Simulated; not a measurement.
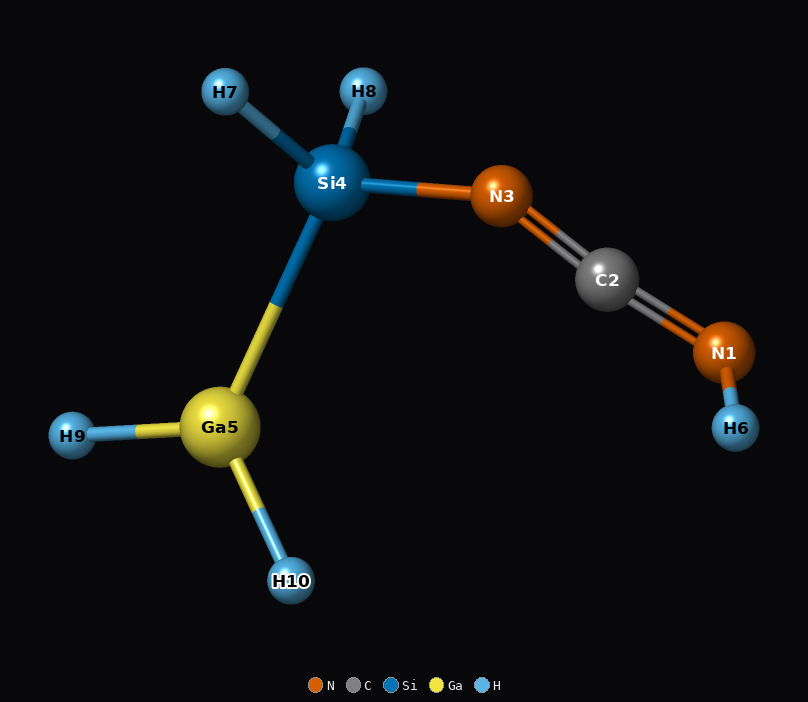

Harmonic vibrations computed with RKS PBE0-D4/def2-TZVP at a stationary point of the same level.

**Minimum or transition state?**

A minimum: no imaginary frequency, and the lowest mode lies at 26 cm⁻¹.

**List the wavenumbers.**

24 modes: 26, 52, 89, 151, 276, 309, 344, 409, 552, 583, 595, 674, 736, 750, 823, 864, 930, 1435, 1947, 1955, 2198, 2203, 2298, 3663 cm⁻¹.

Time and hardware: the PBE0-D4/def2-TZVP vibrational analysis behind this took 2.1 min of wall time on one NVIDIA H100 GPU, with 2 threads of AMD EPYC 7R13. Shared host and GPU; development build.
